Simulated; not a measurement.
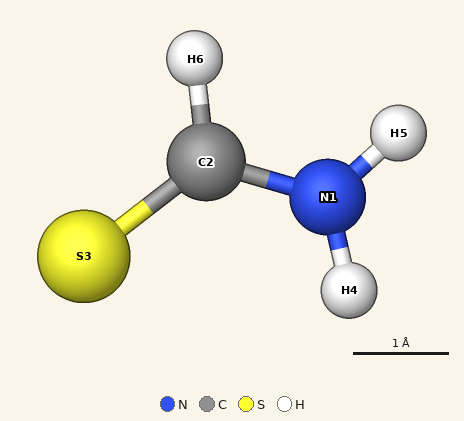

Fig. 1: The input geometry (ball-and-stick view, seen on its broad side; atoms are numbered from 1 in the order of the input). Bond lengths as drawn: C–H 1.09 Å, C–N 1.33 Å, C–S 1.63 Å and H–N 1.00 to 1.01 Å.

**CH$_{3}$NS: geometry relaxation**

CH$_{3}$NS, SMILES NC=S, computed with r2SCAN/def2-TZVP, RKS.

The geometry comes from this level: PBE0-D4/def2-TZVP. Figures and captions count atoms from 1; the log counts them from 0 in places.

The input
```yaml
crystal:
  periodic: [false, false, false]
  atoms:
    - symbol: "N"
      position_ang: [-0.636300, -0.048520, -0.353380]
    - symbol: C
      position_ang: [0.513110, 0.141070, 0.297200]
    - symbol: S
      position_ang: [1.569440, -1.020450, 0.735440]
    - symbol: H
      position_ang: [-0.905950, -0.983900, -0.612500]
    - symbol: H
      position_ang: [-1.239950, 0.718840, -0.591650]
    - symbol: H
      position_ang: [0.699650, 1.192950, 0.524900]
basis:
  gaussian:
    orbitals: def2-TZVP
relax:
  f_tol: 0.002
output: {orbitals: {seedname: orbitals}}
magnetization:
  spin_polarized: false
  initial_magnetization: 0
hamiltonian:
  xc: {name: r2SCAN}
```

Launched with:
```bash
dft run molecule.yaml --threads 1 --pin off --max-ram 3480MiB --events-out events.jsonl --progress --plain --runs-dir runs
```

What the program printed
```
The last accepted step is kept in runs//last_step.txt (removed where the run ends without a failure and the disk answers)
Functional definition: r2SCAN
  name "r2SCAN"
  parameter k0 = 0.174
  parameter k1 = 0.065
  parameter a1 = 4.9479
  exchange = r2scan_x(k0 = k0, k1 = k1, a1 = a1)
  correlation = r2scan_c
728 factors; their error is unknown
mean field evaluation 1: about -13401.6526 eV, gradient 6.5e1 eV
mean field evaluation 2: about -13378.5953 eV, gradient 1.1e2 eV
mean field evaluation 4: about -13409.9686 eV, gradient 1.1e1 eV
mean field evaluation 8: about -13410.3261 eV, gradient 4.5e-2 eV
mean field evaluation 16: about -13410.3107 eV, gradient 5.1e-5 eV
mean field -13410.31074892 eV, -492.8198301875 hartree, gradient 1.1e-5 eV, S^2 0.000000; 0 other end points of the search recorded, 0 dependent functions left out
the calculation of the forces begins
reference -13410.31075753 eV, -492.8198305042 hartree; 16, 16 occupied and 101, 101 virtual orbitals, 728 factors
relax step   1: F+E_penalty+E_count = -13410.31074892 eV  Δ(F+E_penalty+E_count) = +0.000e0 eV  max|allowed force component| = 1.730e-1 eV/Å  Δτ_max = 0.0000 Å  (30 SCF iters, accepted)
these checks for a lower state are left out or cut short: starts, cluster_reference, orbital_swaps, neighbouring_geometries, increment
728 factors; their error is unknown
mean field -13410.31204951 eV, -492.8198779837 hartree, gradient 9.4e-6 eV, S^2 0.000000; 0 other end points of the search recorded, 0 dependent functions left out
the calculation of the forces begins
reference -13410.31205813 eV, -492.8198783004 hartree; 16, 16 occupied and 101, 101 virtual orbitals, 728 factors
relax step   2: F+E_penalty+E_count = -13410.31204951 eV  Δ(F+E_penalty+E_count) = -1.301e-3 eV  max|allowed force component| = 6.809e-2 eV/Å  Δτ_max = 0.0040 Å  (36 SCF iters, accepted)
these checks for a lower state are left out or cut short: starts, cluster_reference, orbital_swaps, neighbouring_geometries, increment
728 factors; their error is unknown
mean field evaluation 32: about -13410.3123 eV, gradient 9.4e-6 eV
mean field -13410.31227528 eV, -492.8198862803 hartree, gradient 9.4e-6 eV, S^2 0.000000; 0 other end points of the search recorded, 0 dependent functions left out
the calculation of the forces begins
reference -13410.31228390 eV, -492.8198865971 hartree; 16, 16 occupied and 101, 101 virtual orbitals, 728 factors
relax step   3: F+E_penalty+E_count = -13410.31227528 eV  Δ(F+E_penalty+E_count) = -2.258e-4 eV  max|allowed force component| = 9.181e-3 eV/Å  Δτ_max = 0.0024 Å  (35 SCF iters, accepted)
these checks for a lower state are left out or cut short: starts, cluster_reference, orbital_swaps, neighbouring_geometries, increment
728 factors; their error is unknown
mean field -13410.31228181 eV, -492.8198865205 hartree, gradient 9.4e-6 eV, S^2 0.000000; 0 other end points of the search recorded, 0 dependent functions left out
the calculation of the forces begins
reference -13410.31229043 eV, -492.8198868373 hartree; 16, 16 occupied and 101, 101 virtual orbitals, 728 factors
relax step   4: F+E_penalty+E_count = -13410.31228181 eV  Δ(F+E_penalty+E_count) = -6.535e-6 eV  max|allowed force component| = 6.873e-3 eV/Å  Δτ_max = 0.0010 Å  (35 SCF iters, accepted)
these checks for a lower state are left out or cut short: starts, cluster_reference, orbital_swaps, neighbouring_geometries, increment
728 factors; their error is unknown
mean field -13410.31228197 eV, -492.8198865264 hartree, gradient 9.4e-6 eV, S^2 0.000000; 0 other end points of the search recorded, 0 dependent functions left out
the calculation of the forces begins
reference -13410.31229059 eV, -492.8198868432 hartree; 16, 16 occupied and 101, 101 virtual orbitals, 728 factors
relax step   5: F+E_penalty+E_count = -13410.31228197 eV  Δ(F+E_penalty+E_count) = -1.606e-7 eV  max|allowed force component| = 8.269e-3 eV/Å  Δτ_max = 0.0005 Å  (35 SCF iters, accepted)
these checks for a lower state are left out or cut short: starts, cluster_reference, orbital_swaps, neighbouring_geometries, increment
728 factors; their error is unknown
mean field -13410.31228425 eV, -492.8198866099 hartree, gradient 9.4e-6 eV, S^2 0.000000; 0 other end points of the search recorded, 0 dependent functions left out
the calculation of the forces begins
reference -13410.31229287 eV, -492.8198869267 hartree; 16, 16 occupied and 101, 101 virtual orbitals, 728 factors
relax step   6: F+E_penalty+E_count = -13410.31228425 eV  Δ(F+E_penalty+E_count) = -2.273e-6 eV  max|allowed force component| = 1.600e-3 eV/Å  Δτ_max = 0.0005 Å  (35 SCF iters, accepted)
728 factors; their error is unknown
mean field evaluation 64: about -13409.9709 eV, gradient 1.1e1 eV
```

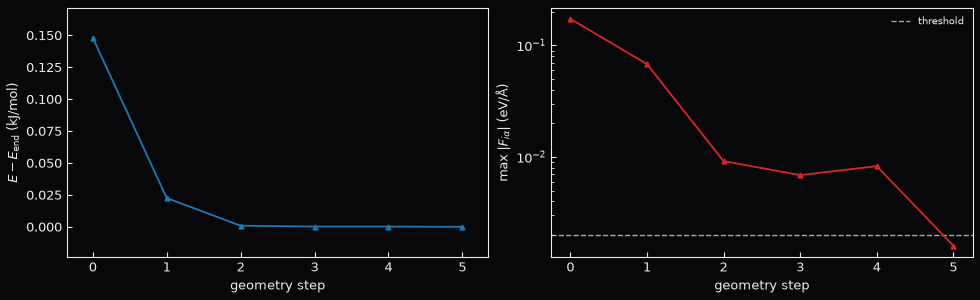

Fig. 2: Progress of the relaxation, step by step (the first geometry is step 0 here and step 1 in the log). The energy falls by 0.15 kJ/mol in 5 geometry steps. The largest force component goes from 0.17 to 0.0016 eV/Å. S3 moves most after the best rigid fit: 0.006 Å. By element the largest moves are S 0.006 Å, C 0.004 Å, H 0.004 Å, N 0.002 Å. Among the contacts that change: N1–C2 1.334 → 1.340 Å, C2–S3 1.630 → 1.634 Å. (Atoms are counted from 1 in the order of the input.)

```
mean field -13410.31228425 eV, -492.8198866099 hartree, gradient 9.4e-6 eV, S^2 0.000000; 1 other end points of the search recorded, 0 dependent functions left out
the calculation of the forces begins
reference -13410.31229287 eV, -492.8198869267 hartree; 16, 16 occupied and 101, 101 virtual orbitals, 728 factors
Total energy: -13410.31229287 eV, -492.8198869267 hartree
Atom 0 at    -0.637885    -0.048349    -0.354266 Å, force     0.000646    -0.000324     0.000770 eV/Å
Atom 1 at     0.516440     0.141969     0.299253 Å, force     0.000390     0.001313    -0.001600 eV/Å
Atom 2 at     1.573387    -1.025054     0.737082 Å, force    -0.000247    -0.000637     0.000358 eV/Å
Atom 3 at    -0.907653    -0.985400    -0.613709 Å, force    -0.000013     0.000161     0.000117 eV/Å
Atom 4 at    -1.242452     0.720583    -0.592693 Å, force    -0.000237    -0.000049    -0.000094 eV/Å
Atom 5 at     0.698163     1.196242     0.524343 Å, force    -0.000540    -0.000465     0.000450 eV/Å
Dipole moment:    -0.745354     0.420130    -0.357047 e Å
```

Trajectory as extended XYZ (Å, eV, eV/Å), 6 frames, from step=1 to step=6
```
6
Properties=species:S:1:pos:R:3:forces:R:3 step=1 energy=-13410.31075
N    -0.6363   -0.0485   -0.3534   -0.1730  -0.0122  -0.0960
C     0.5131    0.1411    0.2972    0.1519   0.1310   0.0988
S     1.5694   -1.0205    0.7354    0.1231  -0.1524   0.0491
H    -0.9060   -0.9839   -0.6125   -0.0227  -0.0738  -0.0214
H    -1.2400    0.7188   -0.5917   -0.0538   0.0620  -0.0218
H     0.6996    1.1929    0.5249   -0.0254   0.0454  -0.0087
6
Properties=species:S:1:pos:R:3:forces:R:3 step=2 energy=-13410.31205
N    -0.6376   -0.0484   -0.3541   -0.0681  -0.0095  -0.0382
C     0.5151    0.1413    0.2984    0.0584   0.0641   0.0388
S     1.5726   -1.0225    0.7369    0.0438  -0.0664   0.0162
H    -0.9077   -0.9849   -0.6137   -0.0040  -0.0176  -0.0042
H    -1.2420    0.7200   -0.5926   -0.0111   0.0160  -0.0041
H     0.6996    1.1946    0.5250   -0.0189   0.0134  -0.0084
6
Properties=species:S:1:pos:R:3:forces:R:3 step=3 energy=-13410.31228
N    -0.6380   -0.0483   -0.3544   -0.0022  -0.0051  -0.0029
C     0.5164    0.1418    0.2988    0.0062   0.0082   0.0092
S     1.5739   -1.0245    0.7375   -0.0038  -0.0044  -0.0040
H    -0.9082   -0.9853   -0.6138    0.0022   0.0016   0.0011
H    -1.2427    0.7205   -0.5929    0.0028   0.0002   0.0015
H     0.6986    1.1958    0.5248   -0.0053  -0.0006  -0.0049
6
Properties=species:S:1:pos:R:3:forces:R:3 step=4 energy=-13410.31228
N    -0.6380   -0.0485   -0.3544    0.0051   0.0069   0.0036
C     0.5164    0.1421    0.2991   -0.0005  -0.0038  -0.0007
S     1.5732   -1.0250    0.7370    0.0012  -0.0005   0.0006
H    -0.9076   -0.9857   -0.6137   -0.0013   0.0015  -0.0006
H    -1.2422    0.7208   -0.5925   -0.0032  -0.0036  -0.0022
H     0.6981    1.1963    0.5244   -0.0014  -0.0004  -0.0009
6
Properties=species:S:1:pos:R:3:forces:R:3 step=5 energy=-13410.31228
N    -0.6378   -0.0482   -0.3542    0.0007  -0.0068  -0.0005
C     0.5166    0.1418    0.2992   -0.0040   0.0083  -0.0011
S     1.5735   -1.0251    0.7372    0.0010  -0.0021   0.0002
H    -0.9076   -0.9853   -0.6137   -0.0014   0.0002  -0.0006
H    -1.2424    0.7207   -0.5926    0.0000   0.0006   0.0000
H     0.6977    1.1962    0.5241    0.0038  -0.0001   0.0021
6
Properties=species:S:1:pos:R:3:forces:R:3 step=6 energy=-13410.31228
N    -0.6379   -0.0483   -0.3543    0.0006  -0.0003   0.0008
C     0.5164    0.1420    0.2993    0.0004   0.0013  -0.0016
S     1.5734   -1.0251    0.7371   -0.0002  -0.0006   0.0004
H    -0.9077   -0.9854   -0.6137    0.0000   0.0002   0.0001
H    -1.2425    0.7206   -0.5927   -0.0002   0.0000  -0.0001
H     0.6982    1.1962    0.5243   -0.0005  -0.0005   0.0004
```

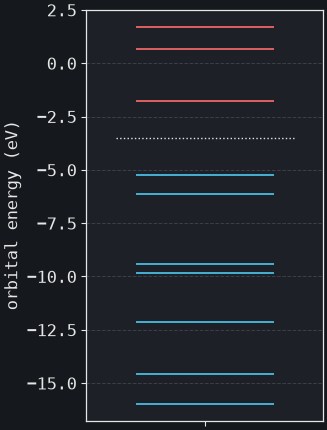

Fig. 3: Orbital energies near the frontier; the dotted line parts filled from empty levels, and levels within 0.02 eV of each other stand side by side. Highest filled −5.26 eV, lowest empty −1.78 eV, 3.48 eV apart.

Key numbers

```json
{"quantity": "outcome", "value": "converged"}
{"quantity": "total energy", "value": "−492.819887 hartree"}
{"quantity": "basis functions", "value": "117"}
{"quantity": "largest force", "value": "0.002 eV/Å"}
{"quantity": "SCF solution under orbital rotations", "value": "stable"}
{"quantity": "HOMO", "value": "−5.26 eV"}
{"quantity": "LUMO", "value": "−1.78 eV"}
{"quantity": "dipole moment", "value": "4.45 D"}
{"quantity": "hardware", "value": "1 thread of Arm Neoverse V2, 24 GiB of memory available, shared host"}
{"quantity": "wall time", "value": "35 s"}
{"quantity": "peak memory", "value": "0.18 GiB"}
```
